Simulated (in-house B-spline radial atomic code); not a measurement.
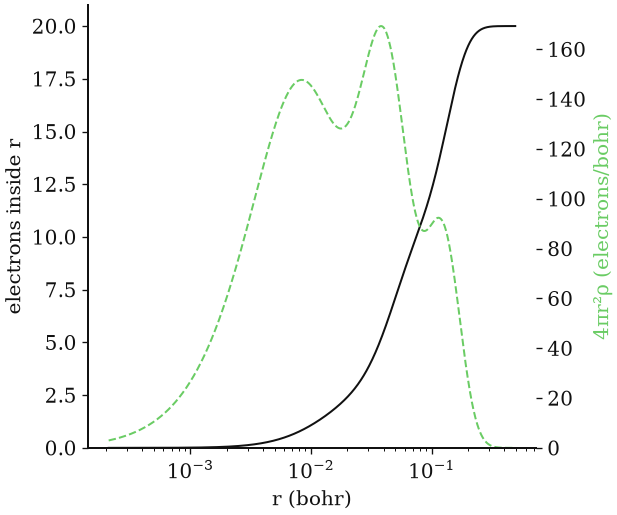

System: the Am⁷⁵⁺ ion, configuration [Ne] 3s1 3p6 3d3 (open shells shared over both j by 2j + 1). Computed with an in-house B-spline radial code: Dirac-Hartree-Fock, average of configuration, Fermi nucleus, basis-set limit.

The plot shows the number of electrons inside radius r (solid) and the radial density 4πr²ρ (dashed).

> What does the plot show?

The count levels off at 20 electrons. Half of them lie within 0.0746 bohr, 90 % within 0.173 bohr and 99 % within 0.250 bohr. The radial density has minima at 0.018 and 0.087 bohr, where the count stands at 2.1 and 11.1; these part the shells that the density resolves.

Timing: the calculation behind this took 0.38 s of wall time on one thread (processor not recorded).
